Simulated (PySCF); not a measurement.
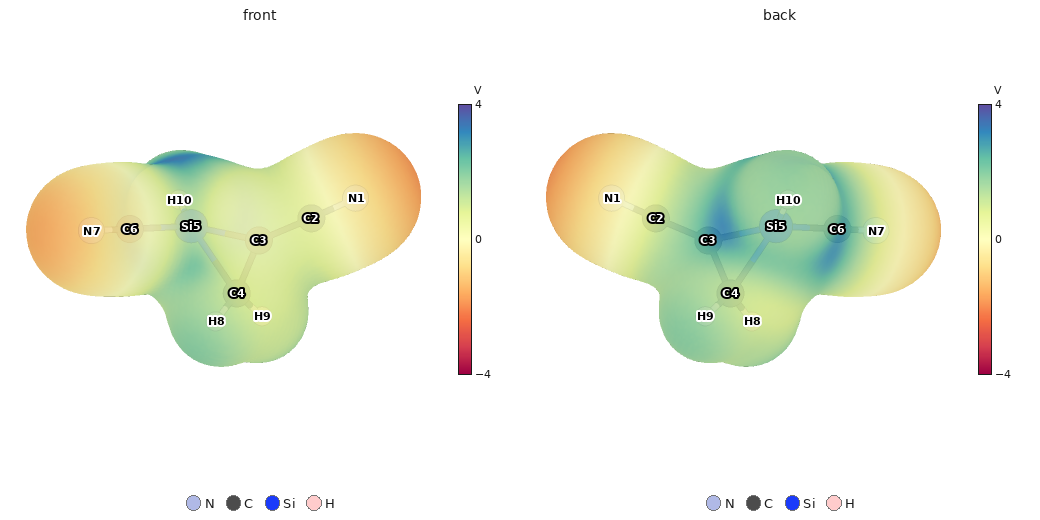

The picture shows: C$_{4}$H$_{3}$N$_{2}$Si (doublet). The electrostatic potential painted on the density surface at 0.004 e/bohr³, seen from the front and from behind; the colour scale runs from red (negative) to blue (positive).

Geometry: GFN2-xTB.

The calculation used UKS B3LYP, pcH-1 on C H N Si, non-relativistic, mean-field spin-orbit, GIAO in PySCF 2.14.0, density-fitted response routines.

Input

```
{"job": {"kind": "epr", "basis": "pcH-1"}, "charge": 0, "multiplicity": 2}
N     -2.898907     1.706429    -0.252304
C     -1.919383     1.087687    -0.280595
C     -0.725892     0.438466    -0.407372
C     -0.462047    -1.013584    -0.329876
Si     0.681457     0.145933     0.752964
C      2.349605     0.254220    -0.046187
N      3.391707     0.313981    -0.517905
H      0.121547    -1.447813    -1.133964
H     -1.260966    -1.672297    -0.008085
H      0.731761     0.191631     2.200796
```

Command:

```sh
OMP_NUM_THREADS=1 python probes_run.py task.json out
```

### Where is the surface potential most negative and most positive?

The most negative region (about −1.8 V) lies over N1, the most positive (about +3.3 V) over Si5. N1 is a likely acceptor of a hydrogen bond.

The PySCF run behind this (10 atoms in its input) needed 47 s of wall time on one thread of Arm Neoverse V1, with a peak memory of 0.73 GiB. The host was shared with other jobs, which can slow a run.
